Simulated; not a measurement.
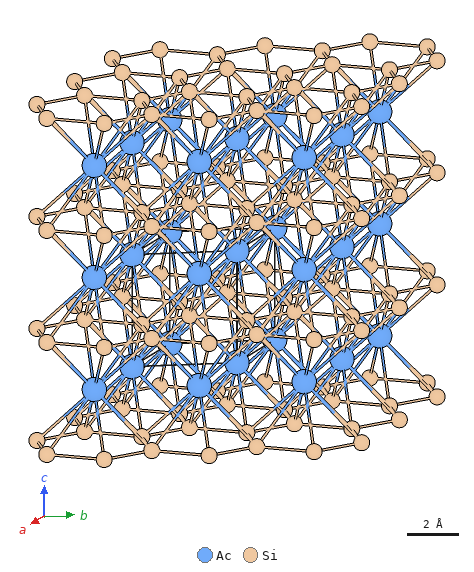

Starting structure of crystalline AcSi2 (built on the AlB2 type) (coarse preliminary run). A ball-and-stick model of the cell of the calculation, repeated 2 × 2 × 2 with one cell outlined, seen slightly off an axis.

Case: volume 23.560 Å^3/atom.

Method: DFT PBE, scalar-relativistic, plane waves, PAW.

Input file:
```yaml
crystal:
  lattice:
    - [4.2241787694, 0.0, 0.0]
    - [-2.1120893847, 3.6582461244, 0.0]
    - [0.0, 0.0, 4.5737805197]
  atoms:
    - { symbol: Ac, position: [0.0, 0.0, 0.0] }
    - { symbol: Si, position: [0.3333333333, 0.6666666667, 0.5] }
    - { symbol: Si, position: [0.6666666667, 0.3333333333, 0.5] }
basis:
  ecutwfc: 600
  ecutrho_ratio: 5
kpoints:
  mp_grid: { grid: [6, 6, 4] }
hamiltonian:
  xc: pbe
scf:
  occupations: { method: gaussian, width: 0.05 }
output:
  forces: true
  stress: true
  eigenvalues: true
relax:
  f_tol: 0.01
  max_steps: 40
  cell: { stress_tol: 0.1, fix: [volume] }
```

Question: Where does the relaxation end?

Answer: The energy falls by 1.5 meV per atom in 3 accepted moves (4 points after the start). All forces vanish by symmetry, so only the cell relaxes. The pressure goes from −0.08 to −0.25 GPa. The SCF was repeated once at an unchanged geometry on a basis and grid sized afresh for the cell, which shifted the energy by less than 0.05 meV per atom at most. The atoms keep their places relative to the cell (all moves are under 0.005 Å). The drawn cell changes at constant volume: a = b 4.224 → 4.193 Å (−0.7 %), c 4.574 → 4.642 Å (+1.5 %). Some distances before and after: Si2–Si3 2.439 → 2.421 Å, Ac1–Si2 3.343 → 3.354 Å. The space group stays P6/mmm (No. 191).

Final geometry:

```
Ac Si
1.0
     4.19320    0.00000    0.00000
    -2.09660    3.63142    0.00000
     0.00000    0.00000    4.64161
Ac Si
1 2
Direct
  0.00000 0.00000 0.00000
  0.33333 0.66667 0.50000
  0.66667 0.33333 0.50000
```

The end point in the same view:

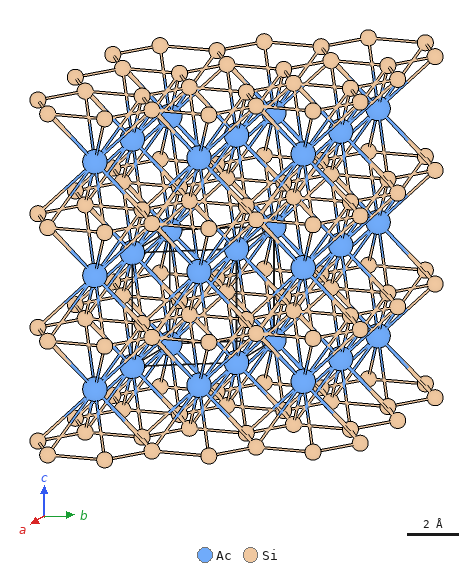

Cost: a run of the PBE fixed-volume relaxation behind this (3 atoms in its input) took 3.5 s of wall time on 4 threads of Arm Neoverse V1, with a peak memory of 0.55 GiB. Launch command: `dft run input.yaml --threads 4 --pin off --max-ram 8192MiB --backend cpu --events-out ev --progress --plain --runs-dir out`. The host was shared, and the program was a development build.
